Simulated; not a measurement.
The electronic bands computed for armchair MoSe2 nanoribbon (N = 9, bare edges).

Level of theory: DFT PBE, plane waves, PAW; bands of a perfect wire. Settings: cutoff 420 eV, 1×1×15 k-mesh, Fermi-Dirac occupations, smearing width 0.05 eV, PAW set soft 2. The program's warnings: k point list ram cut and xc potential rough in thin density.

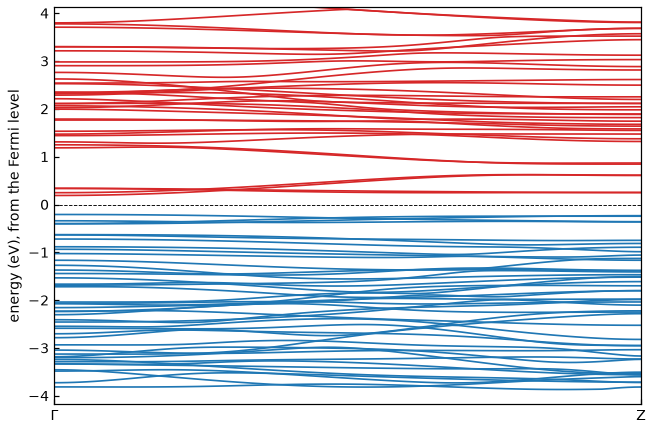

Electronic bands along the path; lines of filled and empty bands in two colours.

**Question.** What are the main numbers here, and why do they look so?

The 414 valence electrons fill 207 bands exactly, which allows a gap. The path shows a direct gap of 0.40 eV (valence top at Γ, conduction bottom at Γ).

The electronic bands at the labelled points (eV, zero at the Fermi level; v1 is the highest filled band, c1 the lowest empty one):

| point | v4 | v3 | v2 | v1 | c1 | c2 | c3 | c4 |
| --- | --- | --- | --- | --- | --- | --- | --- | --- |
| Γ | -0.41 | -0.40 | -0.34 | -0.21 | 0.19 | 0.25 | 0.34 | 0.34 |
| Z | -0.36 | -0.36 | -0.24 | -0.23 | 0.25 | 0.25 | 0.61 | 0.61 |

Measured cost: 18 min on 4 threads of Arm Neoverse V2, shared host (SCF, bands and DOS, PBE, MoSe2, 27 atoms, k-mesh 1×1×15, cutoff 420 eV).

[Hosts, paths, dates, database ids (printed as entryN), source tags and the programs' standing remarks are cut or masked in the printed files.]
